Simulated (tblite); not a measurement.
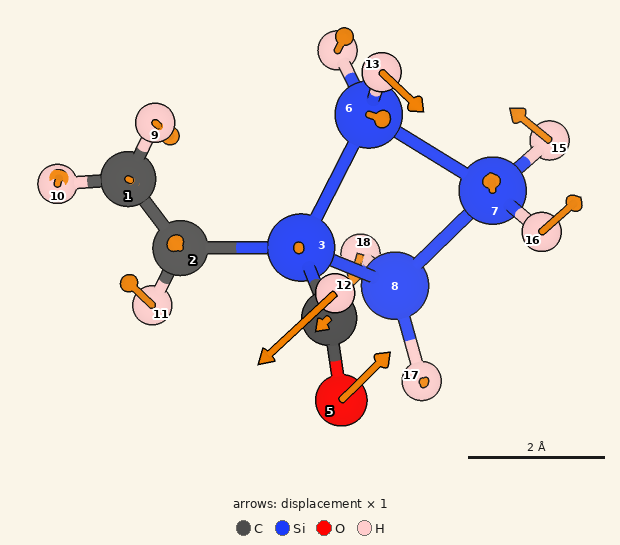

A relaxation of C3H10OSi4. The starting structure is drawn; orange arrows show the displacements, at their true length. The two geometries are superimposed by the best rigid fit.

Style: ball-and-stick. Shown at a tilt.

All numbers below come from GFN2-xTB geometry optimisation, gas phase (tblite 0.8.0). 

Question: What happened in the run?

Answer: Over 201 geometry steps the energy falls by 33.3 kcal/mol. The atom that moves furthest after the best rigid fit is an H atom (2.05 Å). By element the largest moves are H 2.05 Å, O 1.24 Å, C 0.84 Å, Si 0.71 Å. Among the contacts that change: Si–Si 3.052 → 3.371 Å, Si–Si 3.033 → 3.335 Å, Si–Si 2.210 → 2.380 Å, Si–Si 2.246 → 2.382 Å. Bond angles that change, for instance: H–Si–H 114.6° → 102.5°, H–Si–H 113.8° → 103.3°, H–Si–H 112.5° → 103.2°. Among other motions, torsion angles change about C–Si by about 95°, C–Si by about 80°, Si–Si by about 30°. Cost: 2.7 s on 1 thread of Intel(R) Xeon(R) Platinum 8488C, with other jobs on the host.
